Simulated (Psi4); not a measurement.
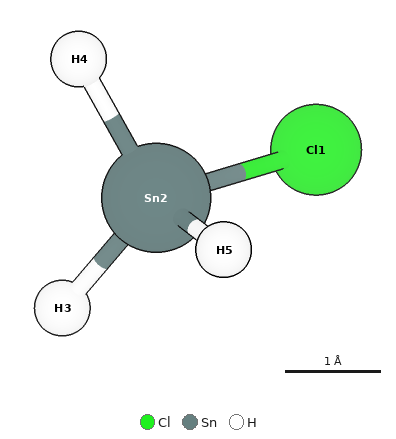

**Figure 1.** The input geometry (ball-and-stick view, seen at a tilt; atoms are numbered from 1 in the order of the input). Sticks mark near contacts. Bond lengths as drawn: Cl–Sn 2.33 Å and H–Sn 1.53 to 1.70 Å.

## SnH$_{3}$Cl: excited-state calculation

- system: SnH$_{3}$Cl
- method: TDA (PBE)/def2-SVPD, RKS, core potentials def2 (Psi4 1.11)

A bond length was changed on purpose from its optimised value.

**Input file (calc.py)**
```python
import psi4

psi4.set_memory('1600 MB')
psi4.set_num_threads(1)
psi4.core.set_output_file('run.log', False)

mol = psi4.geometry("""
0 1
Cl
Sn 1 2.333742
H 2 1.700008 1 106.05414
H 2 1.700058 3 112.6596 1 115.59198
H 2 1.53 3 112.66156 4 128.81153
symmetry c1
""")

psi4.set_options({
    'basis': 'def2-SVPD',
    'reference': 'rks',
    'scf_type': 'disk_df',
    'tdscf_states': 4,
    'tdscf_tda': True,
})

E = psi4.energy("TD-PBE")
print(f'total energy {E:.8f} hartree = {E * 27.211386:.5f} eV')
```

Launched with:
```bash
python calc.py
```

**The program's output**
```
=> Loading Basis Set <=

    Name: DEF2-SVPD
    Role: ORBITAL
    Keyword: BASIS

    !!!  WARNING: ECP capability is in beta. Please check occupations closely.  !!!

         ---------------------------------------------------------
                                   SCF
                              RKS Reference
                        1 Threads,   1525 MiB Core
         ---------------------------------------------------------

  ==> Geometry <==

    Molecular point group: c1
    Full point group: C1

    Geometry (in Angstrom), charge = 0, multiplicity = 1:

       Center              X                  Y                   Z               Mass
    ------------   -----------------  -----------------  -----------------  -----------------
         CL           0.000903827373     0.000521501441    -1.825591406557    34.968852682000
         SN           0.000903827373     0.000521501441     0.508150593443   119.902201630000
         H            0.000903827373    -1.633187565668     0.978280239510     1.007825032230
         H           -1.414013387964     0.817342304798     0.978267868500     1.007825032230
         H            1.274219680162     0.735706868446     0.931316299966     1.007825032230

  Running in c1 symmetry.

  Rotational constants: A =      2.23038  B =      0.10959  C =      0.10922 [cm^-1]
  Rotational constants: A =  66865.20555  B =   3285.28194  C =   3274.39293 [MHz]
  Nuclear repulsion =  115.113883244241123

  Charge       = 0
  Multiplicity = 1
  Electrons    = 42
  Nalpha       = 21
  Nbeta        = 21

  ==> Algorithm <==

  SCF Algorithm Type is DISK_DF.
  DIIS enabled.
  MOM disabled.
  Fractional occupation disabled.
  Guess Type is SAD.
  Energy threshold   = 1.00e-06
  Density threshold  = 1.00e-06
  Integral threshold = 1.00e-12

  ==> Primary Basis <==

  Basis Set: DEF2-SVPD
    Blend: DEF2-SVPD
    Number of shells: 35
    Number of basis functions: 83
    Number of Cartesian functions: 88
    Spherical Harmonics?: true
    Max angular momentum: 2

  Core potential: DEF2-SVPD
    Number of shells: 4
    Number of ECP primitives: 18
    Number of ECP core electrons: 28
    Max angular momentum: 3

  ==> DFT Potential <==

   => LibXC <=

    Version 7.1.2

   => Composite Functional: PBE <=

    PBE GGA Exchange-Correlation Functional

    Deriv               =              1
    GGA                 =           TRUE
    Meta                =          FALSE

    Exchange Hybrid     =          FALSE
    MP2 Hybrid          =          FALSE

   => Exchange Functionals <=

    1.0000     XC_GGA_X_PBE

   => Correlation Functionals <=

    1.0000     XC_GGA_C_PBE

   => LibXC Density Thresholds  <==

    XC_GGA_C_PBE:  1.00E-12
    XC_GGA_X_PBE:  1.00E-15

   => Molecular Quadrature <=

    Radial Scheme          =       TREUTLER
    Pruning Scheme         =           NONE
    Nuclear Scheme         =       TREUTLER

    Blocking Scheme        =         OCTREE
    BS radius alpha        =              1
    Pruning alpha          =              1
    Radial Points          =             75
    Spherical Points       =            302
    Total Points           =         109324
    Total Blocks           =            891
    Max Points             =            256
    Max Functions          =             83
    Weights Tolerance      =       1.00E-15

   => Loading Basis Set <=

    Name: (DEF2-SVPD AUX)
    Role: JKFIT
    Keyword: DF_BASIS_SCF

  ==> Integral Setup <==

  ==> DiskDFJK: Density-Fitted J/K Matrices <==

    J tasked:                  Yes
    K tasked:                   No
    wK tasked:                  No
    Integrals threads:           1
    Memory [MiB]:              902
    Algorithm:                Core
    Integral Cache:           NONE
    Schwarz Cutoff:          1E-12
    Fitting Condition:       1E-10

   => Auxiliary Basis Set <=

  Basis Set: (DEF2-SVPD AUX)
    Blend: DEF2-UNIVERSAL-JKFIT
    Number of shells: 102
    Number of basis functions: 400
    Number of Cartesian functions: 524
    Spherical Harmonics?: true
    Max angular momentum: 5

  Cached 100.0% of DFT collocation blocks in 0.236 [GiB].

  Minimum eigenvalue in the overlap matrix is 1.6096419743E-03.
  Reciprocal condition number of the overlap matrix is 2.5761152359E-04.
    Using symmetric orthogonalization.

  ==> Pre-Iterations <==

  SCF Guess: Superposition of Atomic Densities via on-the-fly atomic UHF (no occupation information).

   -------------------------
    Irrep   Nso     Nmo
   -------------------------
     A         83      83
   -------------------------
    Total      83      83
   -------------------------

  ==> Iterations <==

                           Total Energy        Delta E     RMS |[F,P]|

   @DF-RKS iter SAD:  -674.97287687179187   -6.74973e+02   0.00000e+00
   @DF-RKS iter   1:  -675.68535329665031   -7.12476e-01   7.63824e-03 ADIIS/DIIS
   @DF-RKS iter   2:  -675.59434104503259    9.10123e-02   9.80520e-03 ADIIS/DIIS
   @DF-RKS iter   3:  -675.95717725697693   -3.62836e-01   7.29954e-04 ADIIS/DIIS
   @DF-RKS iter   4:  -675.95825592148265   -1.07866e-03   4.76121e-04 ADIIS/DIIS
   @DF-RKS iter   5:  -675.95912254402504   -8.66623e-04   1.15849e-04 ADIIS/DIIS
   @DF-RKS iter   6:  -675.95919705460403   -7.45106e-05   1.64653e-05 DIIS
   @DF-RKS iter   7:  -675.95919839368457   -1.33908e-06   2.06956e-06 DIIS
   @DF-RKS iter   8:  -675.95919841071816   -1.70336e-08   4.32847e-07 DIIS
  Energy and wave function converged.

  ==> Post-Iterations <==

   Electrons on quadrature grid:
      Ntotal   =   41.9999931619 ; deviation = -6.838e-06

    Orbital Energies [Eh]
    ---------------------

    Doubly Occupied:

       1A   -100.633339     2A     -9.166026     3A     -6.994911
       4A     -6.987201     5A     -6.987140     6A     -4.926866
       7A     -3.310992     8A     -3.305811     9A     -3.305174
      10A     -0.978794    11A     -0.974777    12A     -0.971433
      13A     -0.968107    14A     -0.967842    15A     -0.726334
      16A     -0.497583    17A     -0.333319    18A     -0.326914
      19A     -0.322482    20A     -0.269433    21A     -0.268429

    Virtual:

      22A     -0.065803    23A     -0.033750    24A     -0.004566
      25A      0.005508    26A      0.023175    27A      0.059821
      28A      0.060864    29A      0.078995    30A      0.079470
      31A      0.083488    32A      0.094933    33A      0.120535
      34A      0.122985    35A      0.145631    36A      0.155187
      37A      0.164793    38A      0.211319    39A      0.216118
      40A      0.216489    41A      0.221080    42A      0.239571
      43A      0.239765    44A      0.281747    45A      0.289928
      46A      0.291680    47A      0.332233    48A      0.352374
      49A      0.353178    50A      0.356568    51A      0.423218
      52A      0.437743    53A      0.471332    54A      0.557381
      55A      0.563372    56A      0.585400    57A      0.591860
      58A      0.602003    59A      0.770113    60A      0.837757
      61A      0.865635    62A      0.887280    63A      0.930328
      64A      0.930712    65A      0.961468    66A      0.963044
      67A      1.019769    68A      1.025371    69A      1.026548
      70A      1.352226    71A      1.515583    72A      1.594075
      73A      1.602362    74A      1.628652    75A      1.670747
      76A      1.676854    77A      1.738361    78A      1.924968
      79A      1.954943    80A     15.426817    81A     15.541038
      82A     15.621694    83A     52.055903

    Final Occupation by Irrep:
              A
    DOCC [    21 ]
    NA   [    21 ]
    NB   [    21 ]

  @DF-RKS Final Energy:  -675.95919841071816

   => Energetics <=

    Nuclear Repulsion Energy =            115.1138832442411228
    One-Electron Energy =               -1242.5078120174136984
    Two-Electron Energy =                 498.6345864747362384
    DFT Exchange-Correlation Energy =     -47.1998561122818003
    Empirical Dispersion Energy =           0.0000000000000000
    VV10 Nonlocal Energy =                  0.0000000000000000
    Total Energy =                       -675.9591984107181588

Computation Completed

Properties will be evaluated at   0.000000,   0.000000,   0.000000 [a0]

Properties computed using the SCF density matrix

 Multipole Moments:

 ------------------------------------------------------------------------------------
     Multipole            Electronic (a.u.)      Nuclear  (a.u.)        Total (a.u.)
 ------------------------------------------------------------------------------------

 L = 1.  Multiply by 2.5417464519 to convert [e a0] to [Debye]
 Dipole X            :          0.2758975           -0.1958524            0.0800451
 Dipole Y            :          0.1591985           -0.1130053            0.0461932
 Dipole Z            :         33.0780230          -32.0646394            1.0133836
 Magnitude           :                                                    1.0175890

 ------------------------------------------------------------------------------------

	total time  =          2 seconds =       0.03 minutes

******************************************************************************************
**********                               WARNING                                **********
**********       The names of excited state variables changed between 1.5       **********
**********     and 1.6. For a quick solution, remove the symmetry specifier     **********
**********   from the variable name. For full details, see 'Notes on Psivars'   **********
**********                        in the documentation.                         **********
******************************************************************************************

         ---------------------------------------------------------
                         TDSCF excitation energies
         ---------------------------------------------------------

  ==> Options <==

     Residual threshold  : 1.0000e-04
     Initial guess       : denominators
     Reference           : RHF
     Solver type         : TDA (Davidson)

  ==> Requested Excitations <==

      4 singlet states with A symmetry

  ==> Seeking the lowest 4 singlet states with A symmetry

                         Generalized Davidson Solver

  ==> Options <==

    Max number of iterations        = 60
    Eigenvector tolerance           = 1.0000e-04
    Max number of expansion vectors = 800

  => Iterations <=
                           Max[D[value]]     Max[|R|]   # vectors
  DavidsonSolver iter   1:   2.39670e-01  3.90246e-02     16
  DavidsonSolver iter   2:   1.46887e-03  7.05167e-03     20
  DavidsonSolver iter   3:   5.49384e-05  7.33346e-04     24
  DavidsonSolver iter   4:   5.31670e-07  8.93492e-05     28      Converged

******************************************************************************************
**********                               WARNING                                **********
**********  Length-gauge rotatory strengths are **NOT** gauge-origin invariant  **********
******************************************************************************************

                                    Excitation Energy         Total Energy        Oscillator Strength             Rotatory Strength
     #   Sym: GS->ES (Trans)        au              eV              au          au (length)    au (velocity)    au (length)    au (velocity)
    ---- -------------------- --------------- --------------- --------------- --------------- --------------- --------------- ---------------
     1        A->A (1 A)       0.20962         5.70393        -675.74958       0.0145          0.0188          0.0000         -0.0000
     2        A->A (1 A)       0.21053         5.72884        -675.74867       0.0139          0.0185         -0.0000          0.0000
     3        A->A (1 A)       0.23793         6.47435        -675.72127       0.0016          0.0009          0.0000          0.0000
     4        A->A (1 A)       0.23846         6.48886        -675.72074       0.0075          0.0040         -0.0000         -0.0000

Contributing excitations
Only contributions with abs(coeff) > 1.00e-01 will be printed:

Excited State    1 (1 A):   0.20962 au   217.37 nm f = 0.0145
  Sums of squares: Xssq =  1.000000e+00
     21a  ->  22a    -0.993124 (98.630%)

Excited State    2 (1 A):   0.21053 au   216.42 nm f = 0.0139
  Sums of squares: Xssq =  1.000000e+00
     20a  ->  22a    -0.995425 (99.087%)

Excited State    3 (1 A):   0.23793 au   191.50 nm f = 0.0016
  Sums of squares: Xssq =  1.000000e+00
     20a  ->  23a     0.988966 (97.805%)

Excited State    4 (1 A):   0.23846 au   191.07 nm f = 0.0075
  Sums of squares: Xssq =  1.000000e+00
     19a  ->  23a    -0.129270 ( 1.671%)
     21a  ->  23a    -0.976943 (95.442%)

******************************************************************************************
**********                               WARNING                                **********
**********       The names of excited state variables changed between 1.5       **********
**********     and 1.6. For a quick solution, remove the symmetry specifier     **********
**********   from the variable name. For full details, see 'Notes on Psivars'   **********
**********                        in the documentation.                         **********
******************************************************************************************
```

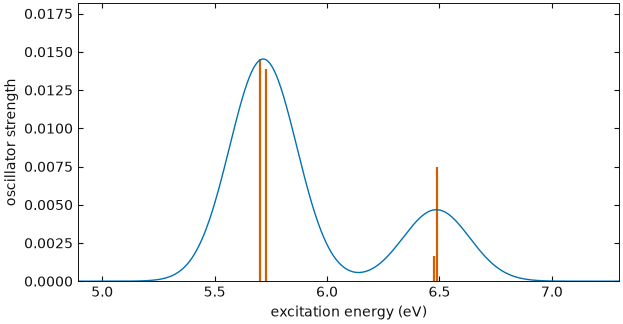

**Figure 2.** Computed excitations as sticks (degenerate states added up, dark ones marked on the axis), with a Gaussian envelope of 0.35 eV full width at half maximum, scaled to the tallest. Of the 4 states the lowest lies at 5.70 eV (f = 0.015); the strongest line is at 5.70 eV, or 217 nm (f = 0.015).

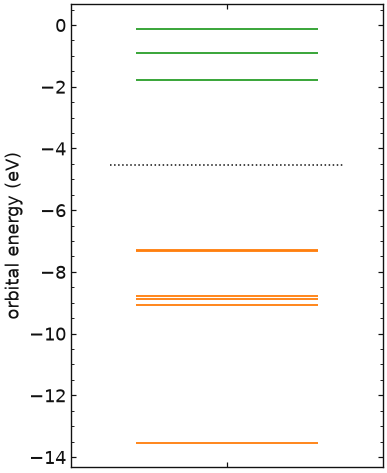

**Figure 3.** Orbital energies near the frontier; the dotted line parts filled from empty levels, and levels within 0.02 eV of each other stand side by side. Highest filled −7.30 eV, lowest empty −1.79 eV, 5.51 eV apart.

**Key numbers**

- outcome: converged
- total energy: −675.959198 hartree
- basis functions: 83
- HOMO: −7.30 eV
- LUMO: −1.79 eV
- dipole moment: 2.59 D
- lowest excitation: 5.70 eV
- hardware: 1 thread of AMD EPYC (Zen 5), 24 GiB of memory available, shared host
- wall time: 7.5 s
- peak memory: 0.48 GiB
